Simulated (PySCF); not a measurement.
**C₃H₅AlBrF: core binding energies at several levels of theory**

How much do the core binding energies of C₃H₅AlBrF (`F/C=C\[CH2][AlH][Br]`) depend on the level of theory, and what does each level cost?

Computed with PySCF 2.14.0, with density-fitted response routines of our own, on a single molecule in the gas phase. Atoms are numbered from 0 throughout.

### Step 1. The starting structure

11 atoms, charge 0, multiplicity 1; geometry from: PBE0-D3(BJ)/def2-SVP.

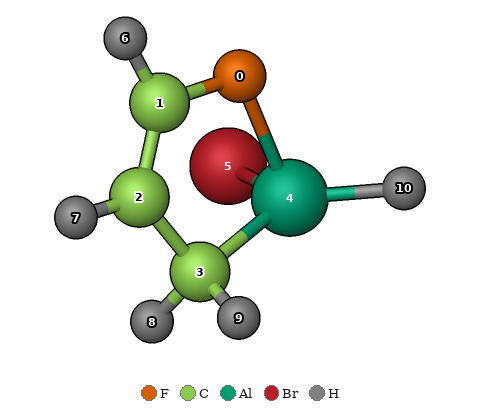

The starting geometry (fluorine orange, carbon green, aluminium teal, bromine red, hydrogen grey), atoms numbered.

### Step 2. X-ray photoelectron lines: SCAN, X2C

Job settings and geometry (Å):

```
{"job": {"kind": "xps"}, "charge": 0, "multiplicity": 1}
F      0.440964     1.383539    -0.752926
C      1.340327     0.794293     0.139991
C      1.009284    -0.391043     0.629518
C     -0.267380    -1.066774     0.234818
Al    -1.305472     0.264654    -0.804118
Br    -2.666436     1.579787     0.465112
H      2.199633     1.442445     0.297571
H      1.715800    -0.841629     1.336309
H     -0.804303    -1.403836     1.137503
H     -0.039222    -1.981193    -0.341899
H     -1.586265     0.191946    -2.357283
```

With the program's defaults for keys left out, this is: delta-SCF UKS SCAN, pcX-2 on the ionised atom, pcseg-1 elsewhere, spin-free X2C.

Launch:

```bash
$ OMP_NUM_THREADS=1 python probes_run.py task.json out
```

One launch serves the whole session: the jobs run in the order shown.

Output:

```text
ground state, core basis on atom 0 (F), 157 functions
  cycle   1  E = -3058.65383773  |g| = 5.94e-01
  cycle   2  E = -3058.54963801  |g| = 8.72e-01
  cycle   3  E = -3058.72496759  |g| = 1.78e-01
  cycle   4  E = -3058.73318349  |g| = 6.68e-02
  cycle   5  E = -3058.73412778  |g| = 2.30e-02
  cycle   6  E = -3058.73420430  |g| = 8.25e-03
  cycle   7  E = -3058.73422096  |g| = 1.41e-03
  cycle   8  E = -3058.73422479  |g| = 6.50e-04
  cycle   9  E = -3058.73422240  |g| = 1.32e-04
  E(ground) = -3058.91250366 Eh
hole in F 1s of atom 0
  cycle   1  E = -3032.30012401  |g| = 2.59e+00
  cycle   2  E = -3030.13168877  |g| = 2.70e+00
  cycle   3  E = -3032.37094636  |g| = 1.11e+00
  cycle   4  E = -3033.09885834  |g| = 4.54e-01
  cycle   5  E = -3033.16002083  |g| = 2.91e-01
  cycle   6  E = -3033.20653073  |g| = 6.54e-02
  cycle   7  E = -3033.20884064  |g| = 1.43e-02
  cycle   8  E = -3033.20895340  |g| = 5.88e-03
  cycle   9  E = -3033.20897339  |g| = 2.28e-03
  cycle  10  E = -3033.20897530  |g| = 6.71e-04
  cycle  11  E = -3033.20897523  |g| = 2.81e-04
  E(ion) = -3033.39337426 Eh   <S^2> = 0.7574   hole on atom = 1.000   binding energy = 694.411 eV
ground state, core basis on atom 1 (C), 157 functions
  cycle   1  E = -3058.69352212  |g| = 1.13e-01
  cycle   2  E = -3058.68971764  |g| = 1.80e-01
  cycle   3  E = -3058.69484152  |g| = 2.38e-02
  cycle   4  E = -3058.69486413  |g| = 2.01e-02
  cycle   5  E = -3058.69497331  |g| = 2.00e-03
  cycle   6  E = -3058.69497225  |g| = 3.61e-04
  E(ground) = -3058.87090166 Eh
hole in C 1s of atom 1
  cycle   1  E = -3047.34334227  |g| = 1.50e+00
  cycle   2  E = -3041.57995029  |g| = 2.88e+00
  cycle   3  E = -3047.40929364  |g| = 9.35e-01
  cycle   4  E = -3047.80324077  |g| = 5.09e-01
  cycle   5  E = -3047.89884625  |g| = 2.17e-01
  cycle   6  E = -3047.91480407  |g| = 5.47e-02
  cycle   7  E = -3047.91564992  |g| = 3.13e-02
  cycle   8  E = -3047.91616062  |g| = 8.43e-03
  cycle   9  E = -3047.91619996  |g| = 3.32e-03
  cycle  10  E = -3047.91620758  |g| = 1.41e-03
  cycle  11  E = -3047.91620926  |g| = 7.27e-04
  cycle  12  E = -3047.91621082  |g| = 3.64e-04
  E(ion) = -3048.09219610 Eh   <S^2> = 0.7839   hole on atom = 1.000   binding energy = 293.304 eV
ground state, core basis on atom 2 (C), 157 functions
  cycle   1  E = -3058.69300276  |g| = 6.05e-02
  cycle   2  E = -3058.69254603  |g| = 4.88e-02
  cycle   3  E = -3058.69266478  |g| = 4.32e-02
  cycle   4  E = -3058.69315583  |g| = 7.21e-03
  cycle   5  E = -3058.69316185  |g| = 9.77e-04
  cycle   6  E = -3058.69316132  |g| = 4.06e-04
  E(ground) = -3058.86884890 Eh
hole in C 1s of atom 2
  cycle   1  E = -3047.40509319  |g| = 1.51e+00
  cycle   2  E = -3044.69849707  |g| = 2.42e+00
  cycle   3  E = -3047.71600398  |g| = 6.19e-01
  cycle   4  E = -3047.88035513  |g| = 4.51e-01
  cycle   5  E = -3047.96062285  |g| = 1.90e-01
  cycle   6  E = -3047.97779646  |g| = 4.69e-02
  cycle   7  E = -3047.97897837  |g| = 1.84e-02
  cycle   8  E = -3047.97924432  |g| = 9.34e-03
  cycle   9  E = -3047.97932814  |g| = 6.75e-03
  cycle  10  E = -3047.97938378  |g| = 3.63e-03
  cycle  11  E = -3047.97942188  |g| = 1.86e-03
  cycle  12  E = -3047.97942867  |g| = 7.53e-04
  cycle  13  E = -3047.97943010  |g| = 3.78e-04
  E(ion) = -3048.15486277 Eh   <S^2> = 0.8209   hole on atom = 1.000   binding energy = 291.542 eV
ground state, core basis on atom 3 (C), 157 functions
  cycle   1  E = -3058.69216930  |g| = 5.86e-02
  cycle   2  E = -3058.69203172  |g| = 2.98e-02
  cycle   3  E = -3058.69193065  |g| = 3.52e-02
  cycle   4  E = -3058.69224149  |g| = 8.40e-03
  cycle   5  E = -3058.69225801  |g| = 5.37e-04
  cycle   6  E = -3058.69226151  |g| = 1.75e-04
  E(ground) = -3058.86752086 Eh
hole in C 1s of atom 3
  cycle   1  E = -3047.45102875  |g| = 1.51e+00
  cycle   2  E = -3046.68343086  |g| = 1.85e+00
  cycle   3  E = -3047.93977536  |g| = 4.18e-01
  cycle   4  E = -3047.96466513  |g| = 3.38e-01
  cycle   5  E = -3048.02409343  |g| = 7.40e-02
  cycle   6  E = -3048.02632661  |g| = 2.83e-02
  cycle   7  E = -3048.02671929  |g| = 1.08e-02
  cycle   8  E = -3048.02676576  |g| = 5.17e-03
  cycle   9  E = -3048.02678023  |g| = 1.73e-03
  cycle  10  E = -3048.02678475  |g| = 1.09e-03
  cycle  11  E = -3048.02678654  |g| = 5.97e-04
  cycle  12  E = -3048.02678925  |g| = 3.75e-04
  E(ion) = -3048.20061471 Eh   <S^2> = 0.7690   hole on atom = 1.000   binding energy = 290.261 eV
ground state, core basis on atom 4 (Al), 168 functions
  cycle   1  E = -3058.75991894  |g| = 2.42e-01
  cycle   2  E = -3058.75997203  |g| = 4.54e-02
  cycle   3  E = -3058.75992826  |g| = 3.54e-02
  cycle   4  E = -3058.76014079  |g| = 1.20e-02
  cycle   5  E = -3058.76018205  |g| = 3.23e-03
  cycle   6  E = -3058.76018688  |g| = 2.68e-04
  E(ground) = -3058.90103849 Eh
hole in Al 1s of atom 4
  cycle   1  E = -3000.15782628  |g| = 3.97e+00
  cycle   2  E = -2999.85513956  |g| = 2.22e+00
  cycle   3  E = -3000.59642225  |g| = 8.74e-01
  cycle   4  E = -3001.09178537  |g| = 3.49e-01
  cycle   5  E = -3001.14634804  |g| = 2.09e-01
  cycle   6  E = -3001.16250701  |g| = 7.09e-02
  cycle   7  E = -3001.16467580  |g| = 2.08e-02
  cycle   8  E = -3001.16489889  |g| = 8.53e-03
  cycle   9  E = -3001.16493107  |g| = 2.46e-03
  cycle  10  E = -3001.16493567  |g| = 9.98e-04
  cycle  11  E = -3001.16493498  |g| = 2.40e-04
  E(ion) = -3001.30720773 Eh   <S^2> = 0.7520   hole on atom = 1.000   binding energy = 1567.208 eV
hole in Al 2p of atom 4
  cycle   1  E = -3055.49648961  |g| = 1.08e+00
  cycle   2  E = -3055.18565496  |g| = 1.15e+00
  cycle   3  E = -3055.67302395  |g| = 3.74e-01
  cycle   4  E = -3055.77421054  |g| = 9.43e-02
  cycle   5  E = -3055.77614622  |g| = 7.85e-02
  cycle   6  E = -3055.77854012  |g| = 2.14e-02
  cycle   7  E = -3055.77872410  |g| = 9.39e-03
  cycle   8  E = -3055.77877140  |g| = 2.84e-03
  cycle   9  E = -3055.77877420  |g| = 8.68e-04
  cycle  10  E = -3055.77877331  |g| = 3.18e-04
  E(ion) = -3055.92452635 Eh   <S^2> = 0.7517   hole on atom = 1.004   binding energy = 80.995 eV
  2p3/2 = 80.589 eV   2p1/2 = 81.119 eV
```

Run time: 40 s. Hardware: 1 thread of Arm Neoverse V1, shared host; peak memory 0.57 GiB.

Binding energies by hole, beside the orbital energy of the ground state; the difference holds orbital relaxation and, for a density functional, its self-interaction error:

```
       hole  stands for                   environment  ΔSCF (eV; 2p as the shell's mean)  −ε (eV)   ⟨S²⟩
  F1s on F0          F0                                                           694.41    668.9  0.757
  C1s on C1          C1         alkene CH bonded to F                             293.30    276.5  0.784
  C1s on C2          C2                     alkene CH                             291.54    274.8  0.821
  C1s on C3          C3  allylic sp3 CH2 bonded to Al                             290.26    273.5  0.769
Al1s on Al4         Al4                                                          1567.21   1518.6  0.752
Al2p on Al4         Al4                                                            80.77     71.0  0.752
```

With the spin-orbit splitting: Al4 2p3/2 80.59, 2p1/2 81.12 eV. The table gives each 2p level as the mean over the whole 2p shell (two parts 2p3/2, one part 2p1/2), which differs a little from the single hole in the log.

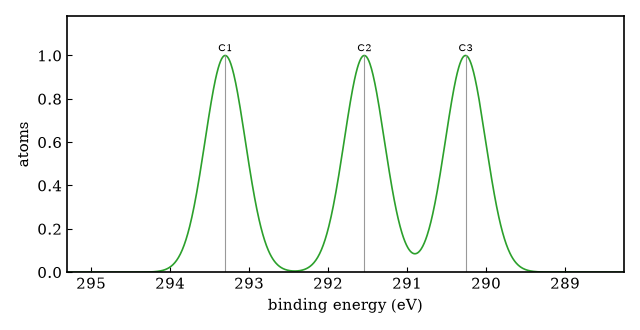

The C1s photoelectron lines, weighted by the number of atoms. Lines are broadened to a width of 0.60 eV (Gaussian).

### Step 3. Core-electron binding energies: B3LYP, X2C

The job, as its differences from that of step 2:

```diff
@@ -1,2 +1,2 @@
-{"job": {"kind": "xps"}, "charge": 0, "multiplicity": 1}
+{"job": {"kind": "xps", "xc": "B3LYP"}, "charge": 0, "multiplicity": 1}
 F      0.440964     1.383539    -0.752926
```

With the program's defaults for keys left out, this is: delta-SCF UKS B3LYP, pcX-2 on the ionised atom, pcseg-1 elsewhere, spin-free X2C.

Output:

```text
ground state, core basis on atom 0 (F), 157 functions
  cycle   1  E = -3058.84137062  |g| = 5.48e-01
  cycle   2  E = -3058.78085874  |g| = 7.59e-01
  cycle   3  E = -3058.90674743  |g| = 1.16e-01
  cycle   4  E = -3058.90989994  |g| = 4.50e-02
  cycle   5  E = -3058.91035267  |g| = 1.37e-02
  cycle   6  E = -3058.91037722  |g| = 4.53e-03
  cycle   7  E = -3058.91038054  |g| = 6.58e-04
  cycle   8  E = -3058.91038439  |g| = 2.00e-04
  E(ground) = -3058.91208454 Eh
hole in F 1s of atom 0
  cycle   1  E = -3032.48761558  |g| = 2.60e+00
  cycle   2  E = -3030.53092400  |g| = 2.67e+00
  cycle   3  E = -3032.73080141  |g| = 1.03e+00
  cycle   4  E = -3033.33530761  |g| = 3.80e-01
  cycle   5  E = -3033.37730173  |g| = 2.27e-01
  cycle   6  E = -3033.40378317  |g| = 4.60e-02
  cycle   7  E = -3033.40482259  |g| = 1.02e-02
  cycle   8  E = -3033.40488830  |g| = 3.11e-03
  cycle   9  E = -3033.40489233  |g| = 1.06e-03
  cycle  10  E = -3033.40489295  |g| = 2.77e-04
  E(ion) = -3033.40678430 Eh   <S^2> = 0.7549   hole on atom = 1.000   binding energy = 694.035 eV
ground state, core basis on atom 1 (C), 157 functions
  cycle   1  E = -3058.86509498  |g| = 8.81e-02
  cycle   2  E = -3058.86361212  |g| = 1.24e-01
  cycle   3  E = -3058.86603645  |g| = 9.78e-03
  cycle   4  E = -3058.86604817  |g| = 3.97e-03
  cycle   5  E = -3058.86605330  |g| = 8.61e-04
  cycle   6  E = -3058.86605089  |g| = 1.95e-04
  E(ground) = -3058.86695996 Eh
hole in C 1s of atom 1
  cycle   1  E = -3047.51690046  |g| = 1.51e+00
  cycle   2  E = -3041.85971539  |g| = 2.89e+00
  cycle   3  E = -3047.65224266  |g| = 8.64e-01
  cycle   4  E = -3048.00256286  |g| = 4.24e-01
  cycle   5  E = -3048.06981492  |g| = 1.88e-01
  cycle   6  E = -3048.08202548  |g| = 4.39e-02
  cycle   7  E = -3048.08261440  |g| = 1.98e-02
  cycle   8  E = -3048.08281933  |g| = 6.00e-03
  cycle   9  E = -3048.08284137  |g| = 1.76e-03
  cycle  10  E = -3048.08284531  |g| = 8.30e-04
  cycle  11  E = -3048.08284506  |g| = 4.10e-04
  E(ion) = -3048.08389397 Eh   <S^2> = 0.7685   hole on atom = 1.000   binding energy = 293.422 eV
ground state, core basis on atom 2 (C), 157 functions
  cycle   1  E = -3058.86384830  |g| = 4.47e-02
  cycle   2  E = -3058.86365822  |g| = 3.37e-02
  cycle   3  E = -3058.86377737  |g| = 2.53e-02
  cycle   4  E = -3058.86393681  |g| = 2.79e-03
  cycle   5  E = -3058.86393867  |g| = 3.79e-04
  E(ground) = -3058.86498521 Eh
hole in C 1s of atom 2
  cycle   1  E = -3047.57971091  |g| = 1.52e+00
  cycle   2  E = -3045.49598118  |g| = 2.18e+00
  cycle   3  E = -3047.90944719  |g| = 6.05e-01
  cycle   4  E = -3048.09471675  |g| = 3.30e-01
  cycle   5  E = -3048.13583774  |g| = 1.35e-01
  cycle   6  E = -3048.14434311  |g| = 2.95e-02
  cycle   7  E = -3048.14477724  |g| = 1.06e-02
  cycle   8  E = -3048.14487101  |g| = 3.27e-03
  cycle   9  E = -3048.14489119  |g| = 2.13e-03
  cycle  10  E = -3048.14490471  |g| = 1.61e-03
  cycle  11  E = -3048.14490941  |g| = 6.90e-04
  cycle  12  E = -3048.14491079  |g| = 1.86e-04
  E(ion) = -3048.14606272 Eh   <S^2> = 0.7778   hole on atom = 1.000   binding energy = 291.677 eV
ground state, core basis on atom 3 (C), 157 functions
  cycle   1  E = -3058.86260794  |g| = 4.25e-02
  cycle   2  E = -3058.86258514  |g| = 1.77e-02
  cycle   3  E = -3058.86260324  |g| = 1.50e-02
  cycle   4  E = -3058.86265948  |g| = 1.47e-03
  cycle   5  E = -3058.86265819  |g| = 3.16e-04
  E(ground) = -3058.86353438 Eh
hole in C 1s of atom 3
  cycle   1  E = -3047.62527466  |g| = 1.52e+00
  cycle   2  E = -3047.03915555  |g| = 1.77e+00
  cycle   3  E = -3048.14787944  |g| = 3.15e-01
  cycle   4  E = -3048.17196643  |g| = 2.07e-01
  cycle   5  E = -3048.19336656  |g| = 4.17e-02
  cycle   6  E = -3048.19412976  |g| = 1.20e-02
  cycle   7  E = -3048.19421142  |g| = 3.38e-03
  cycle   8  E = -3048.19421598  |g| = 1.62e-03
  cycle   9  E = -3048.19421882  |g| = 5.82e-04
  cycle  10  E = -3048.19421751  |g| = 2.67e-04
  E(ion) = -3048.19510201 Eh   <S^2> = 0.7597   hole on atom = 1.000   binding energy = 290.303 eV
ground state, core basis on atom 4 (Al), 168 functions
  cycle   1  E = -3058.90430336  |g| = 1.38e-01
  cycle   2  E = -3058.90436301  |g| = 3.48e-02
  cycle   3  E = -3058.90437312  |g| = 2.49e-02
  cycle   4  E = -3058.90448239  |g| = 1.02e-02
  cycle   5  E = -3058.90450503  |g| = 1.49e-03
  cycle   6  E = -3058.90450679  |g| = 1.21e-04
  E(ground) = -3058.90721310 Eh
hole in Al 1s of atom 4
  cycle   1  E = -3000.32980684  |g| = 4.02e+00
  cycle   2  E = -3000.28426272  |g| = 2.11e+00
  cycle   3  E = -3000.95409036  |g| = 7.56e-01
  cycle   4  E = -3001.29250650  |g| = 3.05e-01
  cycle   5  E = -3001.34779268  |g| = 9.82e-02
  cycle   6  E = -3001.35071218  |g| = 5.10e-02
  cycle   7  E = -3001.35180658  |g| = 9.82e-03
  cycle   8  E = -3001.35185999  |g| = 3.04e-03
  cycle   9  E = -3001.35186363  |g| = 7.63e-04
  cycle  10  E = -3001.35186526  |g| = 3.06e-04
  E(ion) = -3001.35457348 Eh   <S^2> = 0.7518   hole on atom = 1.000   binding energy = 1566.087 eV
hole in Al 2p of atom 4
  cycle   1  E = -3055.64873492  |g| = 1.08e+00
  cycle   2  E = -3055.49592653  |g| = 1.02e+00
  cycle   3  E = -3055.86386314  |g| = 3.02e-01
  cycle   4  E = -3055.92659449  |g| = 6.33e-02
  cycle   5  E = -3055.92829633  |g| = 3.74e-02
  cycle   6  E = -3055.92885177  |g| = 8.75e-03
  cycle   7  E = -3055.92888880  |g| = 2.68e-03
  cycle   8  E = -3055.92889101  |g| = 7.31e-04
  cycle   9  E = -3055.92889260  |g| = 2.40e-04
  E(ion) = -3055.93159234 Eh   <S^2> = 0.7515   hole on atom = 1.003   binding energy = 80.971 eV
  2p3/2 = 80.706 eV   2p1/2 = 81.153 eV
```

It took 61 s on 1 thread of Arm Neoverse V1, shared host; peak memory 0.76 GiB.

The holes in one table. −ε is the ground-state orbital energy:

```
       hole  stands for                   environment  ΔSCF (eV; 2p as the shell's mean)  −ε (eV)   ⟨S²⟩
  F1s on F0          F0                                                           694.03    674.3  0.755
  C1s on C1          C1         alkene CH bonded to F                             293.42    279.9  0.768
  C1s on C2          C2                     alkene CH                             291.68    278.1  0.778
  C1s on C3          C3  allylic sp3 CH2 bonded to Al                             290.30    276.9  0.760
Al1s on Al4         Al4                                                          1566.09   1527.7  0.752
Al2p on Al4         Al4                                                            80.85     73.2  0.752
```

With the spin-orbit splitting: Al4 2p3/2 80.71, 2p1/2 81.15 eV. The table gives each 2p level as the mean over the whole 2p shell (two parts 2p3/2, one part 2p1/2), which differs a little from the single hole in the log.

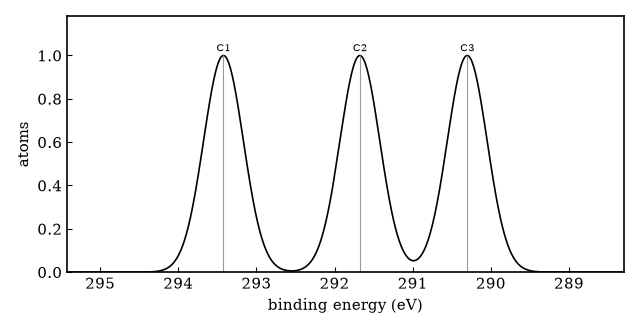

The C1s photoelectron lines, weighted by the number of atoms. Lines are broadened to a width of 0.60 eV (Gaussian).

[end of part 1 of 4]
